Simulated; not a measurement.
# InAs wire along [110], 16 atoms a period, H-terminated: bands by functional

Aim: is the InAs wire along [110], 16 atoms a period, H-terminated a metal or a semiconductor?

Method: DFT PBE, plane waves, PAW; relaxation of a wire's period; PAW set soft_1, in the first sound run; inputs show where later runs differ.

### 1. Starting point

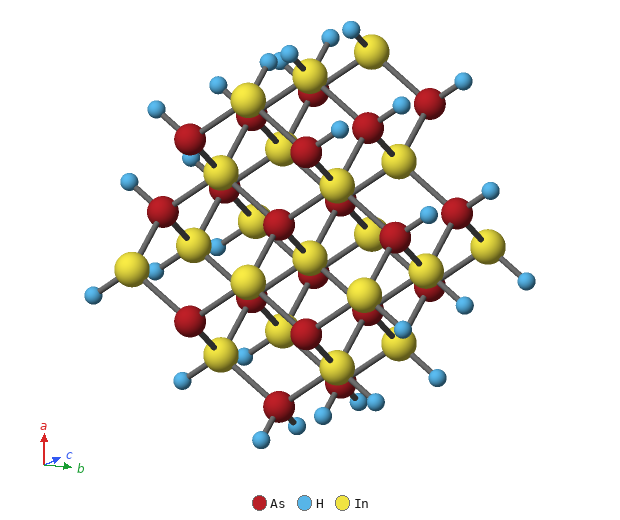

The starting structure, seen at a slant to the c axis (arsenic red, hydrogen blue, indium yellow). 1×1×2 cells are drawn. Some periodic images of atoms are drawn too.

The cell holds 28 atoms: 8 As, 12 H and 8 In. Its edges and angles: a = 19.555 Å, b = 18.461 Å, c = 4.377 Å, α = 90.0°, β = 90.0°, γ = 90.0°. Vacuum lies along a and b. The structure's axis is c.

### 2. The relaxed wire

Band widths follow the bond lengths, so the wire is relaxed first. The atoms and the third cell vector are free; the box across stays fixed as vacuum. A Fermi-Dirac smearing is set since the result may be a metal. The pressure printed is a third of the stress's trace over the whole box, vacuum included; only the stress along the axis is relaxed.

The input, input.yaml:

```yaml
crystal:
  lattice:
    - [19.555, 0.0, 0.0]
    - [0.0, 18.461, 0.0]
    - [0.0, 0.0, 4.3769909755]
  atoms:
    - { symbol: As, position: [0.377902987, 0.618539103, 0.0] }
    - { symbol: H, position: [0.404485269, 0.815812241, 0.0] }
    - { symbol: In, position: [0.457038758, 0.737086066, 0.0] }
    - { symbol: In, position: [0.457038758, 0.49999214, 0.0] }
    - { symbol: As, position: [0.694446071, 0.618539103, 0.0] }
    - { symbol: H, position: [0.740208941, 0.687092794, 0.0] }
    - { symbol: In, position: [0.773581842, 0.49999214, 0.0] }
    - { symbol: H, position: [0.173868576, 0.49999214, 0.210858508] }
    - { symbol: H, position: [0.826135331, 0.49999214, 0.332046358] }
    - { symbol: As, position: [0.219631446, 0.49999214, 0.5] }
    - { symbol: H, position: [0.246213727, 0.302719002, 0.5] }
    - { symbol: H, position: [0.246213727, 0.697265278, 0.5] }
    - { symbol: In, position: [0.298767216, 0.381445176, 0.5] }
    - { symbol: In, position: [0.298767216, 0.618539103, 0.5] }
    - { symbol: As, position: [0.536174529, 0.262898213, 0.5] }
    - { symbol: As, position: [0.536174529, 0.737086066, 0.5] }
    - { symbol: As, position: [0.536174529, 0.49999214, 0.5] }
    - { symbol: H, position: [0.581937399, 0.194344522, 0.5] }
    - { symbol: H, position: [0.581937399, 0.805639758, 0.5] }
    - { symbol: In, position: [0.6153103, 0.381445176, 0.5] }
    - { symbol: In, position: [0.6153103, 0.618539103, 0.5] }
    - { symbol: H, position: [0.826135331, 0.49999214, 0.667953642] }
    - { symbol: H, position: [0.173868576, 0.49999214, 0.789141492] }
    - { symbol: As, position: [0.377902987, 0.381445176, 0.0] }
    - { symbol: H, position: [0.404485269, 0.184172038, 0.0] }
    - { symbol: In, position: [0.457038758, 0.262898213, 0.0] }
    - { symbol: As, position: [0.694446071, 0.381445176, 0.0] }
    - { symbol: H, position: [0.740208941, 0.312891485, 0.0] }
kpoints:
  mp_grid: { grid: [1, 1, 19] }
scf:
  occupations: { method: fermi_dirac, width: 0.05 }
hamiltonian:
  xc: pbe
  pseudopotentials: { kind: paw, paw: { folder: soft_1 } }
relax:
  cell: { fix: [a, b, alpha, beta, gamma] }
  max_steps: 45
  f_tol: 0.03
```

Command:

```sh
$ dft run input.yaml --threads 8 --pin off --max-ram 16384MiB --backend cpu --events-out ev --progress --plain --runs-dir out
```

Numbers of over 12 decimals in the logs are rounded to 6 here.

The log of the run:

```text
Engine: dft, aarch64-unknown-linux-gnu
Pseudopotentials: kind: paw
Pseudopotential: As, paw, valence charge 15, recommended cutoff 420 eV (normal), soft_1/As.paw
Pseudopotential: H, paw, valence charge 1, recommended cutoff 420 eV (normal), soft_1/H.paw
Pseudopotential: In, paw, valence charge 13, recommended cutoff 420 eV (normal), soft_1/In.paw
Functional definition: PBE
  parameter kappa = 0.804
  parameter beta = 0.066725
  exchange = pbe_x(kappa = kappa, mu = beta*pi^2/3)
  correlation = pbe_c(beta = beta)
Crystal: 28 atoms, lattice volume = 1580.115 Å³
Basis set: ecut = 420 eV, 30891 PW (Γ), exchange–correlation on 270×250×60 points (8 copies of the dense FFT grid, shifted against one another)
Bands: 146, of which v1, the nominal top of the filled ones, is band 118 counted from 1 (117 counted from 0)
Symmetry: 4 space group operations
Space group: Pmm2 (ITA 25), of the structure as read, at distance tolerance 1.2e-4 Å
k-points: 10 of 19
Non-local potential: As, projectors of the file, l = 0: 2, l = 1: 2, l = 2: 3, l = 3: 1
Non-local potential: H, projectors of the file, l = 0: 2, l = 1: 1
Non-local potential: In, projectors of the file, l = 0: 2, l = 1: 2, l = 2: 2, l = 3: 1
PAW form: soft (Blöchl's): semilocal exchange-correlation on the pseudo side does not see the compensation charge
PAW one-centre angular grid: As, 590 points (default); XC on 64 Gauss nodes
PAW one-centre angular grid: H, 110 points (default); XC on 64 Gauss nodes
PAW one-centre angular grid: In, 590 points (default); XC on 64 Gauss nodes
Initial density: superposition of atomic densities (neutral atoms: chi_scale 0, normalization atom)
Initial wavefunctions: pseudopotential atomic-orbital guess
Functional: x = pbe(κ = 0.804, μ = 0.219515), c = pbe(β = 0.066725)
SCF iter   1: F=—  HF=-83825.316497 eV  |F-HF|=—  |Δ(HF+E_count)|=         —  Δρ=2.81e-2  dr2=1.62e1  ethr=3.10e-3  ⟨swp⟩=6.6  Hψ=6123  notcnv=0  defer=44
preconditioner: auto → Resta (q_TF=auto, 1.987 Å⁻¹)  ε∞=1.8  [insulator: Δε(μ)=1.061 eV  Ē_g=13.047 eV  σ=0.050 eV  W_gap=1.00  n_scr=220 (ndim 8)  ℏωp=11.7 eV  f_vac=0.585  D(μ)=0.00/eV (n_scr^D=0)  ε∞_Penn≈1.8  vacuum switching on, ρ_ref=1.2e-2 e/Å³]
SCF iter   2: F=—  HF=-83821.149280 eV  |F-HF|=—  |Δ(HF+E_count)|=    4.17e0  Δρ=1.11e-2  dr2=3.25e0  ethr=3.10e-3  ⟨swp⟩=3.2  Hψ=2444  notcnv=0  defer=201
SCF iter   3: F=—  HF=-83821.029137 eV  |F-HF|=—  |Δ(HF+E_count)|=   1.20e-1  Δρ=6.60e-3  dr2=2.43e0  ethr=1.38e-3  ⟨swp⟩=3.6  Hψ=2118  notcnv=0  defer=167
SCF iter   4: F=—  HF=-83820.579402 eV  |F-HF|=—  |Δ(HF+E_count)|=   4.50e-1  Δρ=2.23e-3  dr2=3.02e-1  ethr=1.03e-3  ⟨swp⟩=3.2  Hψ=2066  notcnv=0  defer=196
SCF iter   5: F=—  HF=-83820.563278 eV  |F-HF|=—  |Δ(HF+E_count)|=   1.61e-2  Δρ=1.27e-3  dr2=1.25e-1  ethr=1.28e-4  ⟨swp⟩=3.8  Hψ=1940  notcnv=0  defer=182
SCF iter   6: F=—  HF=-83820.554202 eV  |F-HF|=—  |Δ(HF+E_count)|=   9.08e-3  Δρ=6.27e-4  dr2=1.48e-2  ethr=5.28e-5  ⟨swp⟩=2.6  Hψ=1660  notcnv=0  defer=180
SCF iter   7: F=—  HF=-83820.553743 eV  |F-HF|=—  |Δ(HF+E_count)|=   4.59e-4  Δρ=3.33e-4  dr2=3.26e-3  ethr=6.27e-6  ⟨swp⟩=1.5  Hψ=1665  notcnv=0  defer=179
SCF iter   8: F=—  HF=-83820.554312 eV  |F-HF|=—  |Δ(HF+E_count)|=   5.69e-4  Δρ=8.83e-5  dr2=1.58e-4  ethr=1.38e-6  ⟨swp⟩=2.0  Hψ=1551  notcnv=0  defer=179
SCF iter   9: F=—  HF=-83820.554446 eV  |F-HF|=—  |Δ(HF+E_count)|=   1.34e-4  Δρ=2.35e-5  dr2=1.41e-5  ethr=6.70e-8  ⟨swp⟩=2.0  Hψ=2464  notcnv=0  defer=179
SCF iter  10: F=—  HF=-83820.554341 eV  |F-HF|=—  |Δ(HF+E_count)|=   1.05e-4  Δρ=8.81e-6  dr2=3.67e-6  ethr=5.99e-9  ⟨swp⟩=2.0  Hψ=2499  notcnv=0  defer=179
SCF iter  11: F=—  HF=-83820.554342 eV  |F-HF|=—  |Δ(HF+E_count)|=   1.19e-6  Δρ=3.17e-6  dr2=2.63e-7  ethr=1.55e-9  ⟨swp⟩=2.0  Hψ=1577  notcnv=0  defer=179
SCF iter  12: F=-83820.554343 eV  HF=-83820.554343 eV  |F-HF|=4.19e-8  |Δ(HF+E_count)|=   2.43e-7  Δρ=1.35e-6  dr2=8.84e-8  ethr=4.24e-11  ⟨swp⟩=4.5  Hψ=4250  notcnv=0
SCF 1 converged in 12 iterations: F = -83820.554343 eV  dr2 = 8.84e-8
  greatest PAW one-centre occupation: 0.999 electrons in one spin orbital (limit 2), on the As atom at site 9 (counted from 0), in its partial waves of l = 2
relax step   1: F+E_penalty+E_count = -83820.55434255 eV  Δ(F+E_penalty+E_count) = +0.000e0 eV  max|allowed force component| = 1.110e0 eV/Å  Δτ_max = 0.0000 Å  P = -0.097 GPa  Ω = 1580.115 Å³  fix = [a, b, alpha, beta, gamma]  reactions: a -0.187, b -0.356 GPa  (12 SCF iters, dr2 threshold 1.00e-7 eV, accepted)
Crystal: 28 atoms, lattice volume = 1590.959 Å³
Basis set: ecut = 420 eV, 31115 PW (Γ), exchange–correlation on 270×250×60 points (8 copies of the dense FFT grid, shifted against one another)
Initial density: handed on by an earlier stage of this run
Initial wavefunctions: those handed on with the density
iter 1 solved again at ethr=2.24e-4 eV; its pass at ethr=3.10e-3 eV (dr2=5.29e-1 eV) is discarded
SCF iter   1: F=—  HF=-83821.325705 eV  |F-HF|=—  |Δ(HF+E_count)|=         —  Δρ=5.48e-3  dr2=5.28e-1  ethr=2.24e-4  ⟨swp⟩=5.4  Hψ=6828  notcnv=0  defer=1
preconditioner: auto → none  [metal: Δε(μ)=0.103 eV  Ē_g=13.222 eV  σ=0.050 eV  W_gap=0.47  n_scr=220 (ndim 8)  ℏωp=11.6 eV  f_vac=0.618  D(μ)=0.87/eV (n_scr^D=0)]
SCF iter   2: F=—  HF=-83821.298287 eV  |F-HF|=—  |Δ(HF+E_count)|=   2.74e-2  Δρ=3.26e-3  dr2=5.07e-1  ethr=2.24e-4  ⟨swp⟩=5.3  Hψ=4141  notcnv=0  defer=86
preconditioner: auto → Resta (q_TF=auto, 1.985 Å⁻¹)  ε∞=1.8  [insulator: Δε(μ)=0.292 eV  Ē_g=13.212 eV  σ=0.050 eV  W_gap=0.90  n_scr=220 (ndim 8)  ℏωp=11.6 eV  f_vac=0.619  D(μ)=0.21/eV (n_scr^D=0)  ε∞_Penn≈1.8  vacuum switching on, ρ_ref=1.3e-2 e/Å³]
SCF iter   3: F=—  HF=-83821.215567 eV  |F-HF|=—  |Δ(HF+E_count)|=   8.27e-2  Δρ=2.04e-3  dr2=4.93e-2  ethr=2.15e-4  ⟨swp⟩=3.8  Hψ=1860  notcnv=0  defer=136
SCF iter   4: F=—  HF=-83821.210704 eV  |F-HF|=—  |Δ(HF+E_count)|=   4.86e-3  Δρ=5.90e-4  dr2=5.97e-3  ethr=2.09e-5  ⟨swp⟩=2.1  Hψ=2029  notcnv=0  defer=166
SCF iter   5: F=—  HF=-83821.210339 eV  |F-HF|=—  |Δ(HF+E_count)|=   3.65e-4  Δρ=1.84e-4  dr2=1.15e-3  ethr=2.53e-6  ⟨swp⟩=2.0  Hψ=2168  notcnv=0  defer=166
SCF iter   6: F=—  HF=-83821.210158 eV  |F-HF|=—  |Δ(HF+E_count)|=   1.81e-4  Δρ=7.92e-5  dr2=2.35e-4  ethr=4.88e-7  ⟨swp⟩=2.1  Hψ=1656  notcnv=0  defer=166
SCF iter   7: F=—  HF=-83821.210147 eV  |F-HF|=—  |Δ(HF+E_count)|=   1.10e-5  Δρ=3.46e-5  dr2=2.03e-5  ethr=9.94e-8  ⟨swp⟩=2.0  Hψ=1523  notcnv=0  defer=167
SCF iter   8: F=—  HF=-83821.210154 eV  |F-HF|=—  |Δ(HF+E_count)|=   6.73e-6  Δρ=1.21e-5  dr2=4.32e-6  ethr=8.60e-9  ⟨swp⟩=2.1  Hψ=1675  notcnv=0  defer=167
[...]
relax step   6: F+E_penalty+E_count = -83821.44198023 eV  Δ(F+E_penalty+E_count) = -1.686e-3 eV  max|allowed force component| = 1.910e-2 eV/Å  Δτ_max = 0.0370 Å  P = -0.004 GPa  Ω = 1609.585 Å³  energy of the carried Pulay correction = -3.263e-3 eV  fix = [a, b, alpha, beta, gamma]  reactions: a -0.007, b -0.004 GPa  (7 SCF iters, dr2 threshold 2.48e-7 eV, accepted)
Initial wavefunctions: pseudopotential atomic-orbital guess (no wavefunctions were taken with the density)
iter 1 solved again at ethr=4.06e-8 eV; its pass at ethr=3.10e-3 eV (dr2=9.57e-5 eV) is discarded
SCF iter   1: F=—  HF=-83821.437637 eV  |F-HF|=—  |Δ(HF+E_count)|=         —  Δρ=7.31e-5  dr2=2.87e-6  ethr=4.06e-8  ⟨swp⟩=4.5  Hψ=10475  notcnv=0
preconditioner: auto → Resta (q_TF=auto, 1.981 Å⁻¹)  ε∞=1.8  [insulator: Δε(μ)=0.421 eV  Ē_g=13.257 eV  σ=0.050 eV  W_gap=0.97  n_scr=220 (ndim 8)  ℏωp=11.6 eV  f_vac=0.624  D(μ)=0.06/eV (n_scr^D=0)  ε∞_Penn≈1.8  vacuum switching on, ρ_ref=1.3e-2 e/Å³]
SCF iter   2: F=—  HF=-83821.442864 eV  |F-HF|=—  |Δ(HF+E_count)|=   5.23e-3  Δρ=3.67e-5  dr2=7.57e-7  ethr=1.22e-9  ⟨swp⟩=3.1  Hψ=2587  notcnv=0
SCF iter   3: F=—  HF=-83821.445487 eV  |F-HF|=—  |Δ(HF+E_count)|=   2.62e-3  Δρ=5.73e-6  dr2=5.88e-7  ethr=3.21e-10  ⟨swp⟩=3.0  Hψ=2284  notcnv=0
SCF iter   4: F=—  HF=-83821.445589 eV  |F-HF|=—  |Δ(HF+E_count)|=   1.03e-4  Δρ=1.62e-6  dr2=2.38e-8  ethr=2.49e-10  ⟨swp⟩=2.0  Hψ=1755  notcnv=0
SCF iter   5: F=—  HF=-83821.445603 eV  |F-HF|=—  |Δ(HF+E_count)|=   1.40e-5  Δρ=4.49e-7  dr2=5.65e-9  ethr=1.01e-11  ⟨swp⟩=2.6  Hψ=1959  notcnv=0
SCF iter   6: F=—  HF=-83821.445604 eV  |F-HF|=—  |Δ(HF+E_count)|=   9.20e-7  Δρ=1.67e-7  dr2=1.98e-9  ethr=2.40e-12  ⟨swp⟩=2.0  Hψ=1783  notcnv=0
SCF iter   7: F=-83821.445605 eV  HF=-83821.445604 eV  |F-HF|=2.97e-8  |Δ(HF+E_count)|=   9.47e-8  Δρ=7.23e-8  dr2=2.18e-10  ethr=1.00e-12  ⟨swp⟩=3.0  Hψ=4800  notcnv=0
SCF 7 converged in 7 iterations: F = -83821.445605 eV  dr2 = 2.18e-10
relax step   7: F+E_penalty+E_count = -83821.44560451 eV  Δ(F+E_penalty+E_count) = -3.624e-3 eV  max|allowed force component| = 1.937e-2 eV/Å  Δτ_max = 0.0000 Å  P = -0.002 GPa  Ω = 1609.585 Å³  fix = [a, b, alpha, beta, gamma]  reactions: a -0.006, b -0.003 GPa  stress off target by 2.66e-3 GPa on what of the cell is left free  SCF on the basis re-selected at this cell (its energy is not comparable with the rows above)  (7 SCF iters)
basis re-selected at this cell: Δ(F+E_penalty+E_count) = -3.624e-3 eV, ΔP = +0.002 GPa vs the last step (what re-selecting the basis moved, of the pressure what is left beyond the Pulay correction that the steps carried, after the strain that the cell walked since its last selection, with what the two solves' SCF thresholds leave and, on support functions, any second-order correction that the steps lacked; it is no m [...]
SCF converged after 7 iterations
Free energy (F): -83821.445605 eV
Harris-Foulkes:  -83821.445604 eV  (|F-HF|=2.97e-8)
Internal energy: -83821.444748 eV  (E = F + TS)
E sigma→0 (E₀):  -83821.445176 eV
Entropy (-TS):   -0.000857 eV (-0.031 meV/atom)
Fermi energy:    -0.503972 eV
--- Per-component energies (eV) ---
  E_band       = -4577.296263
  E_kinetic    = 2674.998578
  E_local      = -125822.198640  (includes V_loc(G=0)·N_el)
  E_nonlocal   = -522.519330
  E_hartree    = 61825.801518
  E_xc         = -1802.378552
  E_vxc        = -1427.700101  (∫ρ·V_xc dr)
  E_paw        = -49793.104989  (= ΣΔE_a)
  E_vpaw       = -3131.473655  (= ΣTr[D̂ρ^β])
  E_aug_tail   = -0.009484  (compensation charges beyond the density's cutoff)
  E_ewald      = 29617.966151
  E_smearing   = -0.000857  (= −TS)
  E_closure    = 0.000000  (closes the sum)
  Σ components = -83821.445605   (vs F -83821.445605, Δ=0.00e0)
--- Forces (eV/Å), atoms counted from 1 ---
  atom   1  As     0.00034219     0.00433032    -0.00000000
  atom   2  H      0.00280051    -0.00452928     0.00000000
  atom   3  In     0.00379719     0.00449898    -0.00000000
  atom   4  In    -0.01037696    -0.00000000     0.00000000
  atom   5  As     0.00462223     0.00861200    -0.00000000
  atom   6  H     -0.00360821    -0.01936838     0.00000000
  atom   7  In    -0.00786569    -0.00000000     0.00000000
  atom   8  H     -0.00170902    -0.00000000     0.00024826
  atom   9  H      0.00249243     0.00000000     0.00160529
  atom  10  As     0.00918969     0.00000000    -0.00000000
  atom  11  H      0.00897162     0.00434801    -0.00000000
  atom  12  H      0.00897162    -0.00434801    -0.00000000
  atom  13  In    -0.01435172    -0.00422305     0.00000000
  atom  14  In    -0.01435172     0.00422305     0.00000000
  atom  15  As    -0.00017872    -0.00293427     0.00000000
  atom  16  As    -0.00017872     0.00293427    -0.00000000
  atom  17  As     0.01397517     0.00000000    -0.00000000
  atom  18  H     -0.00125519    -0.00061148     0.00000000
  atom  19  H     -0.00125519     0.00061148     0.00000000
  atom  20  In    -0.00438125    -0.00158108     0.00000000
  atom  21  In    -0.00438125     0.00158108     0.00000000
  atom  22  H      0.00249243     0.00000000    -0.00160529
  atom  23  H     -0.00170902    -0.00000000    -0.00024826
  atom  24  As     0.00034219    -0.00433032     0.00000000
  atom  25  H      0.00280051     0.00452928    -0.00000000
  atom  26  In     0.00379719    -0.00449898     0.00000000
  atom  27  As     0.00462223    -0.00861200     0.00000000
  atom  28  H     -0.00360821     0.01936838    -0.00000000
  max |Σ_I F_I| component: 6.32e-6 eV/Å
--- Stress (GPa, compression-positive) ---
       -0.005755      -0.000000       0.000000
       -0.000000      -0.003088      -0.000000
        0.000000      -0.000000       0.002660
  P = ⅓ Tr σ = -0.0021 GPa (-0.021 kbar)
--- Relaxed structure (6 steps of the walk, 6 accepted, 1 SCFs on fresh bases) ---
  F+E_penalty+E_count = -83821.44560451 eV   max|allowed force component| = 1.937e-2 eV/Å   (the final SCF, on the basis selected at the relaxed cell)
  cell:  # Å, volume = 1609.5853 Å³
    - [19.555, 0, 0]
    - [0, 18.461, 0]
    - [0, 0, 4.458625]
  atoms:
    - { symbol: As, position: [0.378008, 0.620624, 1.1854449448284778e-19] }
    - { symbol: H, position: [0.406943, 0.822355, 1.1854449448284778e-19] }
    - { symbol: In, position: [0.453245, 0.741798, 1.1854449448284778e-19] }
    - { symbol: In, position: [0.454432, 0.5, 1.1854449448284778e-19] }
    - { symbol: As, position: [0.691347, 0.605023, 1.1854449448284778e-19] }
    - { symbol: H, position: [0.727740, 0.678335, 1.1854449448284778e-19] }
    - { symbol: In, position: [0.791860, 0.5, 1.1854449448284778e-19] }
    - { symbol: H, position: [0.185641, 0.5, 0.247943] }
    - { symbol: H, position: [0.829578, 0.5, 0.356398] }
    - { symbol: As, position: [0.238213, 0.5, 0.5] }
    - { symbol: H, position: [0.242158, 0.297979, 0.5] }
    - { symbol: H, position: [0.242158, 0.702021, 0.5] }
    - { symbol: In, position: [0.301569, 0.368172, 0.5] }
    - { symbol: In, position: [0.301569, 0.631828, 0.5] }
    - { symbol: As, position: [0.530027, 0.271850, 0.5] }
    - { symbol: As, position: [0.530027, 0.728150, 0.5] }
    - { symbol: As, position: [0.532005, 0.5, 0.5] }
    - { symbol: H, position: [0.576592, 0.205500, 0.5] }
    - { symbol: H, position: [0.576592, 0.794500, 0.5] }
    - { symbol: In, position: [0.614598, 0.384847, 0.5] }
    - { symbol: In, position: [0.614598, 0.615153, 0.5] }
    - { symbol: H, position: [0.829578, 0.5, 0.643602] }
    - { symbol: H, position: [0.185641, 0.5, 0.752057] }
    - { symbol: As, position: [0.378008, 0.379376, 1.1854449448284778e-19] }
    - { symbol: H, position: [0.406943, 0.177645, 1.1854449448284778e-19] }
    - { symbol: In, position: [0.453245, 0.258202, 1.1854449448284778e-19] }
    - { symbol: As, position: [0.691347, 0.394977, 1.1854449448284778e-19] }
    - { symbol: H, position: [0.727740, 0.321665, 1.1854449448284778e-19] }
```

Wall time 5.2 min (8 threads of Arm Neoverse V1, shared host); peak memory 7.5 GiB.

The steps of the relaxation:

```
step  energy less that of the first step (eV)  largest force component (eV/Å)  pressure (GPa)  volume (Å³)
   1                                   0.0000                          1.1100           -0.10      1580.12
   2                                  -0.6558                          0.5779           -0.04      1590.96
   3                                  -0.8561                          0.1124            0.03      1602.82
   4                                  -0.8776                          0.0436            0.01      1609.16
   5                                  -0.8860                          0.0630            0.00      1608.87
   6                                  -0.8876                          0.0191            0.00      1609.59
  7*                                  -0.8913                          0.0194            0.00      1609.59
```

Relaxation steps marked * repeat the geometry before them on a plane-wave basis chosen anew for their cell, so energy and pressure can jump there.

The run keeps the 4 symmetry operations that it works with, so distortions that break them were not tested.

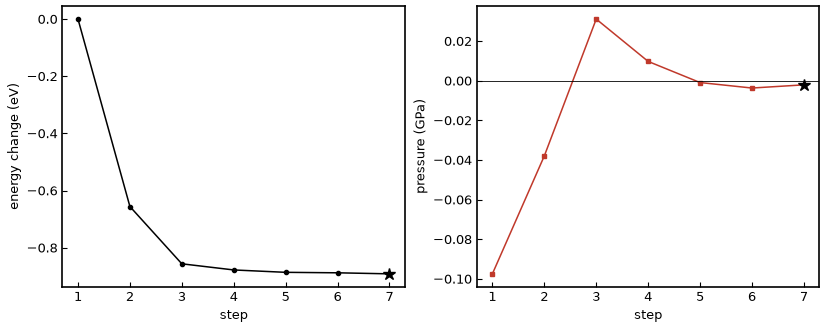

Energy and pressure along the relaxation. Stars mark steps on a basis chosen anew.

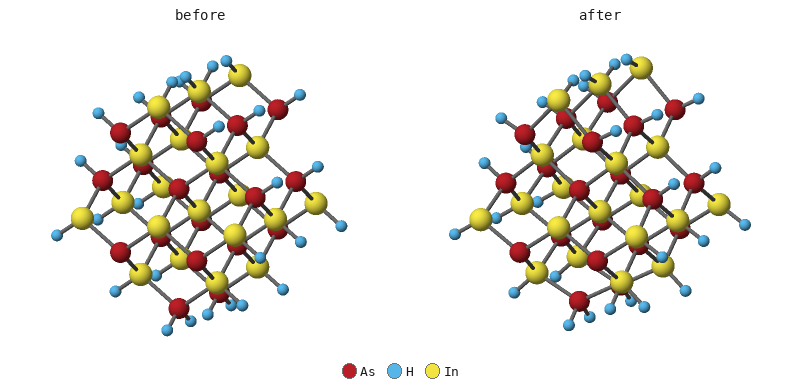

Before and after, at one scale.

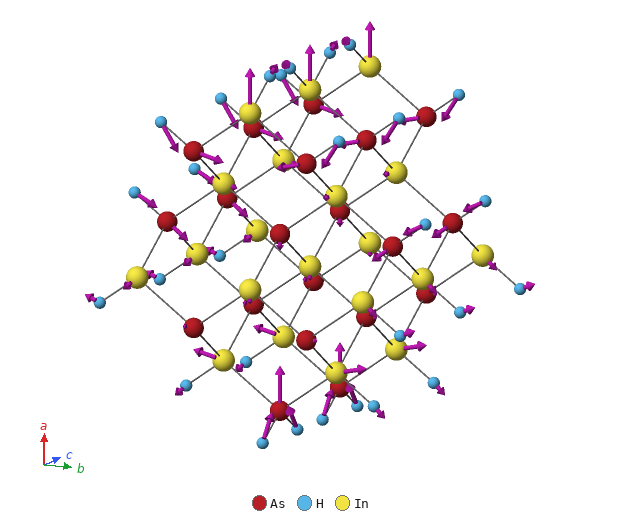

Displacements in the relaxation, exaggerated, measured against the changing cell; the longest in the cell stands for 0.36 Å. 1×1×2 cells are drawn. Some periodic images of atoms are drawn too.

```
cell as run  before  after  change
      c (Å)   4.377  4.459  +1.9 %
```

The atoms that moved most (Å, along periodic axes as changes of fractional coordinates times the final cell, across vacuum about the mean position):

```
atom      dx      dy      dz  length
As10   0.363   0.000   0.000   0.363
 In7   0.357   0.000   0.000   0.357
 H28  -0.244   0.162   0.000   0.293
  H6  -0.244  -0.162   0.000   0.293
  H8   0.230   0.000   0.165   0.283
 H23   0.230   0.000  -0.165   0.283
As27  -0.061   0.250   0.000   0.257
 As5  -0.061  -0.250   0.000   0.257
```

This step gave:

* energy at zero smearing: -83821.4452 eV
* cell length along the wire: 4.459 Å

The cell's length comes to 4.459 Å with spin left out.

(Part 1 of 2 ends here.)

[Logs are printed without paths, hosts, clocks, repeated set-up lines and the standing remarks that a program may print on its own settings, such as how far it seeks lower states.]

[Hosts, paths, dates, database ids (printed as entryN), source tags and the programs' standing remarks are cut or masked in the printed files.]
